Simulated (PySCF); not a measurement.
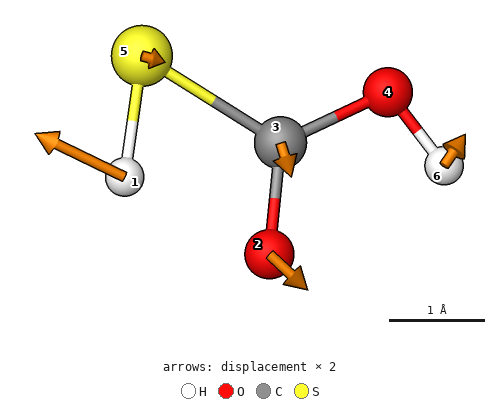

A relaxation of CH2O2S (started from a transition state, displaced along its imaginary mode). The starting structure is drawn; orange arrows show the displacements, magnified 2 times. The two geometries are superimposed by the best rigid fit.

Style: ball-and-stick. Shown at a tilt.

Method: PySCF 2.14.0, RKS PBE0-D4/def2-TZVP, density fitting. 

Which element moves most?

Answer. Hydrogen: up to 0.54 Å, against 0.28 Å for oxygen.

What did the optimiser do to the structure, and how much energy did it gain?

Answer. The atom that moves furthest after the best rigid fit is H1 (0.54 Å). Largest moves by element: H 0.54 Å, O 0.28 Å, C 0.20 Å, S 0.14 Å. Among the contacts that change: H1–S5 1.316 → 1.341 Å, C3–S5 1.744 → 1.768 Å, C3–O4 1.319 → 1.340 Å, O2–C3 1.202 → 1.195 Å. Bond angles that change, for instance: H1–S5–C3 68.9° → 92.7°, O4–C3–S5 123.8° → 108.8°, O2–C3–S5 113.6° → 126.4°. The energy falls by 0.794 eV in 12 geometry steps.

Run time: the PBE0-D4/def2-TZVP run behind this (6 atoms in its input) took 65 s of wall time on 4 threads of Intel Xeon at 2.6 GHz. The host was shared, so the time is rough.
